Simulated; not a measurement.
# C3H8SSi: single point in a Gaussian basis in Python

Wanted for C3H8SSi: a single point in a Gaussian basis. SMILES: C=CSC[SiH3].

Computed with an electronic-structure code, driven from Python. Level of theory: B3LYP/cc-pVDZ.

### 1 Starting point

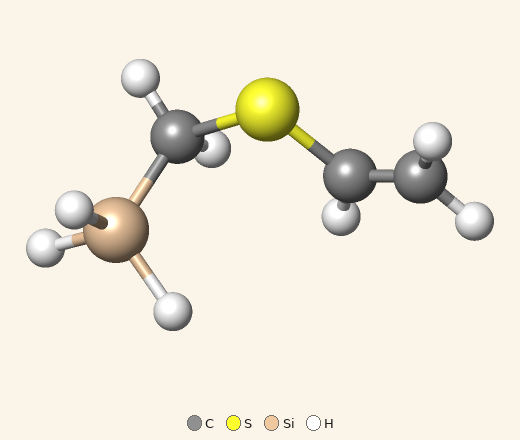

The starting structure, viewed from a chosen angle; carbon grey, sulfur yellow, silicon light orange, hydrogen white.

The script holds or builds the structure itself.

### 2 Script

Contents of energy_c3h8ssi.py:

```python
"""Single point of C3H8SSi in a Gaussian basis."""

import dft as az

BASIS = "cc-pVDZ"
FUNCTIONAL = "b3lyp"

geometry_ang = [
    ("C", (-2.6009, 0.3321, 0.8793)),
    ("C", (-1.542, -0.1309, 0.3219)),
    ("S", (-0.1451, -0.3649, 1.2584)),
    ("C", (1.155, -0.913, 0.0163)),
    ("Si", (1.9349, 0.513, -0.7812)),
    ("H", (-2.7028, 0.6727, 1.9141)),
    ("H", (-3.5148, 0.5252, 0.2715)),
    ("H", (-1.4967, -0.3777, -0.7371)),
    ("H", (1.824, -1.5326, 0.5722)),
    ("H", (0.5885, -1.5567, -0.699)),
    ("H", (2.6402, 1.3576, 0.2555)),
    ("H", (2.9589, 0.0433, -1.7273)),
    ("H", (0.9213, 1.3974, -1.53)),
]
geometry = az.Crystal.molecule()
for symbol, xyz in geometry_ang:
    geometry = geometry.atom(symbol, xyz)

calc = (
    geometry.calculation()
    .basis(gaussian=BASIS)
    .functional(FUNCTIONAL)
)
print(calc.to_yaml())
trace = []
result = calc.session().plan().execute(on_event=trace.append)
r = result.report
for event in trace:
    if event["event"] == "mean_field_evaluation" and event["data"]["evaluation"] <= 25:
        print("pass {evaluation:3d}  E = {energy_ev:.6f} eV  gradient {gradient_ev:.1e}".format(**event["data"]))

print("reference energy %16.6f eV" % r["reference_energy_ev"])
print("total energy     %16.6f eV" % r["free_energy_ev"])
print("occupied (up, down):", r["n_occupied"], " virtual:", r["n_virtual"], " frozen:", r["n_frozen"])

field = r["mean_field"]
print("<S^2> =", round(abs(field["state"]["spin_squared"]), 4), " relativity:", field["relativity"])
print("passes:", field["passes"])
if "symmetry" in field:
    print("occupied orbitals by irrep:", field["symmetry"]["occupied"])
```

### 3 Running it

The run is started by

```bash
$ python energy_c3h8ssi.py
```

Log:

```text
crystal:
  periodic: [false, false, false]
  atoms:
    - { symbol: C, position_ang: [-2.6009, 0.3321, 0.8793] }
    - { symbol: C, position_ang: [-1.542, -0.1309, 0.3219] }
    - { symbol: S, position_ang: [-0.1451, -0.3649, 1.2584] }
    - { symbol: C, position_ang: [1.155, -0.913, 0.0163] }
    - { symbol: Si, position_ang: [1.9349, 0.513, -0.7812] }
    - { symbol: H, position_ang: [-2.7028, 0.6727, 1.9141] }
    - { symbol: H, position_ang: [-3.5148, 0.5252, 0.2715] }
    - { symbol: H, position_ang: [-1.4967, -0.3777, -0.7371] }
    - { symbol: H, position_ang: [1.824, -1.5326, 0.5722] }
    - { symbol: H, position_ang: [0.5885, -1.5567, -0.699] }
    - { symbol: H, position_ang: [2.6402, 1.3576, 0.2555] }
    - { symbol: H, position_ang: [2.9589, 0.0433, -1.7273] }
    - { symbol: H, position_ang: [0.9213, 1.3974, -1.53] }
basis:
  gaussian:
    orbitals: cc-pVDZ
hamiltonian:
  xc: b3lyp
pass   1  E = -21944.986747 eV  gradient 6.0e+01
pass   2  E = -21938.942926 eV  gradient 7.4e+01
pass   3  E = -21953.934138 eV  gradient 6.1e+00
pass   4  E = -21953.985128 eV  gradient 4.7e+00
pass   5  E = -21954.039898 eV  gradient 1.3e+00
pass   6  E = -21954.043492 eV  gradient 2.8e-01
pass   7  E = -21954.264254 eV  gradient 7.0e-01
pass   8  E = -21954.265843 eV  gradient 1.7e-01
pass   9  E = -21954.265902 eV  gradient 9.7e-02
pass  10  E = -21954.265924 eV  gradient 3.5e-02
pass  11  E = -21954.265927 eV  gradient 6.9e-03
pass  12  E = -21954.265933 eV  gradient 7.5e-03
pass  13  E = -21954.265933 eV  gradient 1.1e-03
pass  14  E = -21954.265933 eV  gradient 2.6e-04
pass  15  E = -21954.265933 eV  gradient 7.4e-05
pass  16  E = -21954.265933 eV  gradient 7.7e-05
pass  17  E = -21954.265933 eV  gradient 7.7e-05
reference energy    -21954.266220 eV
total energy        -21954.266220 eV
occupied (up, down): [28, 28]  virtual: [90, 90]  frozen: 0
<S^2> = 0.0  relativity: none
passes: {'evaluations': 15, 'products': 12}
occupied orbitals by irrep: [{'A': 28}, {'A': 28}]
```

Wall time 9 s (1 thread of Arm Neoverse N1, shared host); peak memory 0.31 GiB.

Lines on the test bed's own set-up are left out of the output.

### 4 What the engine kept of the run

The report of the run holds:

```
             item         value
SCF cycles in all            17
         orbitals           118
total energy (eV)  -21954.26622
```

### 5 The command-line twin

Run from a file, the same calculation prints its log.

Contents of input.yaml:

```yaml
crystal:
  periodic: [false, false, false]
  atoms:
    - { symbol: C, position_ang: [-2.6009, 0.3321, 0.8793] }
    - { symbol: C, position_ang: [-1.542, -0.1309, 0.3219] }
    - { symbol: S, position_ang: [-0.1451, -0.3649, 1.2584] }
    - { symbol: C, position_ang: [1.155, -0.913, 0.0163] }
    - { symbol: Si, position_ang: [1.9349, 0.513, -0.7812] }
    - { symbol: H, position_ang: [-2.7028, 0.6727, 1.9141] }
    - { symbol: H, position_ang: [-3.5148, 0.5252, 0.2715] }
    - { symbol: H, position_ang: [-1.4967, -0.3777, -0.7371] }
    - { symbol: H, position_ang: [1.824, -1.5326, 0.5722] }
    - { symbol: H, position_ang: [0.5885, -1.5567, -0.699] }
    - { symbol: H, position_ang: [2.6402, 1.3576, 0.2555] }
    - { symbol: H, position_ang: [2.9589, 0.0433, -1.7273] }
    - { symbol: H, position_ang: [0.9213, 1.3974, -1.53] }
basis:
  gaussian: { orbitals: cc-pVDZ }
hamiltonian:
  xc: b3lyp
```

The run is started by

```bash
$ dft run input.yaml --threads 1 --pin off --max-ram 4096MiB --backend cpu --events-out ev --progress --plain --runs-dir out
```

Log:

```text
Warning: RAYON_NUM_THREADS=1 ignored (pool sized by the plan → 1); use --threads N
Engine: dft, aarch64-unknown-linux-gnu
Functional definition: B3LYP
  parameter a0 = 0.2
  parameter ax = 0.72
  parameter ac = 0.81
  exchange = (1 - a0 - ax)*slater_x + ax*b88_x + a0*exact_x
  correlation = (1 - ac)*vwn_rpa_c + ac*lyp_c
1113 factors; integrals over basis functions are off by at most 1.1e-3 eV
mean field evaluation 1: about -21944.9867 eV, gradient 6.0e1 eV
mean field evaluation 2: about -21938.9429 eV, gradient 7.4e1 eV
mean field evaluation 4: about -21953.9851 eV, gradient 4.7e0 eV
mean field evaluation 8: about -21954.2658 eV, gradient 1.7e-1 eV
mean field evaluation 16: about -21954.2659 eV, gradient 7.7e-5 eV
mean field -21954.26593267 eV, -806.8043918898 hartree, gradient 7.7e-5 eV, S^2 0.000000; 0 other end points of the search recorded, 0 dependent functions left out
reference -21954.26622001 eV, -806.8044024494 hartree; 28, 28 occupied and 90, 90 virtual orbitals, 1113 factors
Total energy: -21954.26622001 eV, -806.8044024494 hartree
```

Run time: 8.5 s. Hardware: 1 thread of Arm Neoverse N1, shared host; peak memory 0.24 GiB.

Script and command line differ by 0.000 meV in the energy.

### 6 What came out

```
    quantity           value
total energy  -21954.2662 eV
```

In words: The run converged in 17 cycles with 118 orbitals. The geometry is a force-field or estimated start, not a minimum of this method, and the basis set is short of its limit. b3lyp holds the VWN-RPA fit, as in Gaussian; the form of ORCA and Turbomole is b3lyp5. Early passes use coarser integrals and grids, so their energies can't be compared with the last.
